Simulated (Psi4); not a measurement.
# Two attempts at Li2Cl2 ((LiCl)2 ring)

Aim: a single-point energy of Li2Cl2 ((LiCl)2 ring) at HF/CBS (density fitting, extrapolation scf/aug-cc-pv[dt]z).

The calculation is run with Psi4 1.11.

### Step 1. The structure to begin with

Li2Cl2: 4 atoms, total charge 0, spin state singlet. Geometry: a GFN2-xTB relaxation, a rough one for these elements and not checked as a minimum.

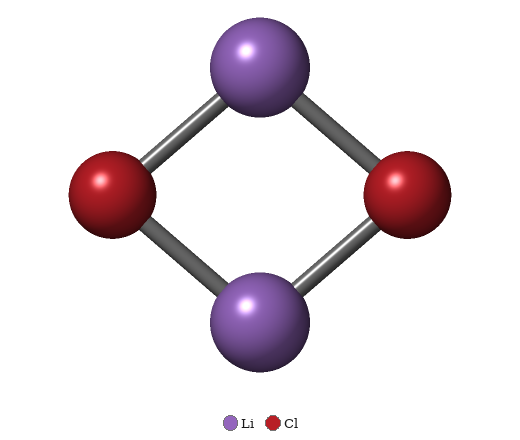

Viewed from a chosen angle; lithium purple, chlorine red.

### Step 2. The input as first written

cl2li2.inp

```
memory 1600 mb

molecule molecule1 {
  0 1
  Li    -0.450950    -0.359120     1.285890
  Cl     0.451240     0.359310    -1.285760
  Li     0.451240     0.359310    -1.285760
  Cl    -0.991830     1.295730     0.013960
  symmetry c1
}

set globals {
  reference   rhf
  freeze_core true
}

E, wfn = energy('scf/aug-cc-pv[dt]z', return_wfn=True)
print_variables()
```

Launch:

```sh
$ psi4 -i cl2li2.inp -o cl2li2.out -n 1
```

cl2li2.out:

```text
Psi4 1.11 release

qcelemental.exceptions.ValidationError: Following atoms are too close: [(1, np.int64(2), np.float64(0.0))]

Printing out the relevant lines from the Psithon --> Python processed input file:
    from psi4.driver.wrapper_database import database, db, DB_RGT, DB_RXN
    from psi4.driver.wrapper_autofrag import auto_fragments
    psi4_io = core.IOManager.shared_object()
    core.set_memory_bytes(1600000000)

--> molecule1 = geometry("""
      0 1
      Li    -0.450950    -0.359120     1.285890
      Cl     0.451240     0.359310    -1.285760
      Li     0.451240     0.359310    -1.285760
      Cl    -0.991830     1.295730     0.013960

!---------------------------------------------------------------------!
!                                                                     !
!  Following atoms are too close: [(1, np.int64(2), np.float64(0.0))] !
!                                                                     !
!---------------------------------------------------------------------!

    Psi4 run time: 0:00:00.00
```

Wall time 1.4 s (1 thread of Intel Xeon Platinum 8259CL at 2.50GHz (Skylake/Cascade Lake), shared host); peak memory 0.13 GiB.

### Step 3. Diagnosis

The program refused the input.

The telling line is `Following atoms are too close: [(1, np.int64(2), np.float64(0.0))]`. What is wrong: two atoms lie on top of or far too near each other. As the program read them, the closest atoms are 0.00 Å apart, against 2.16 Å in the sound input.

### Step 4. Try two

cl2li2.dat

```
memory 1600 MB

molecule geom {
  0 1
  Li
  Cl 1 2.156003
  Li 2 2.156123 1 81.62755
  Cl 3 2.156063 2 98.37233 1 -0.01962
  symmetry c1
}

set {
  reference rhf
  freeze_core true
}

energy("scf/aug-cc-pv[dt]z")
```

Launch:

```sh
$ psi4 -n 1 cl2li2.dat cl2li2.out
```

cl2li2.out:

```text
[...]
  Running in c1 symmetry.
[...]
  Nuclear repulsion =   98.618190685815051
[...]
  Multiplicity = 1
[...]
  Nalpha       = 20
  Nbeta        = 20
[...]
    Number of basis functions: 192
[...]
   @DF-RHF iter   1:  -934.09136218421656   -8.54476e-01   2.02634e-03 DIIS/ADIIS
[...]
   @DF-RHF iter   6:  -934.14618410641572   -1.64424e-07   6.63631e-07 DIIS
[...]
    Orbital Energies [Eh]
    ---------------------
    Doubly Occupied:
       1A   -104.758481     2A   -104.758479     3A    -10.487220
       4A    -10.487215     5A     -7.953377     6A     -7.953374
       7A     -7.953292     8A     -7.953290     9A     -7.952598
      10A     -7.952595    11A     -2.448721    12A     -2.448300
      13A     -1.020463    14A     -1.008185    15A     -0.469534
      16A     -0.439378    17A     -0.439155    18A     -0.425781
      19A     -0.405160    20A     -0.402255
[...]
  @DF-RHF Final Energy:  -934.14618410641572
   => Energetics <=
    Nuclear Repulsion Energy =             98.6181906858150512
    One-Electron Energy =               -1490.0950783224511724
    Two-Electron Energy =                 457.3307035302203758
    Total Energy =                       -934.1461841064157170
[...]
 Multipole Moments:
 ------------------------------------------------------------------------------------
     Multipole            Electronic (a.u.)      Nuclear  (a.u.)        Total (a.u.)
 ------------------------------------------------------------------------------------
 L = 1.  Multiply by 2.5417464519 to convert [e a0] to [Debye]
 Dipole X            :          0.0013025           -0.0004723            0.0008302
 Dipole Y            :         -0.0000084            0.0000029           -0.0000055
 Dipole Z            :          0.0001352           -0.0000387            0.0000965
 Magnitude           :                                                    0.0008358
[...]
```

Wall time 11 s (1 thread of Intel Xeon Platinum 8259CL at 2.50GHz (Skylake/Cascade Lake), shared host); peak memory 0.42 GiB.

### Step 5. Outcome

At HF/CBS (density fitting, extrapolation scf/aug-cc-pv[dt]z):

```
    quantity          value
total energy  -934.18149 Eh
```
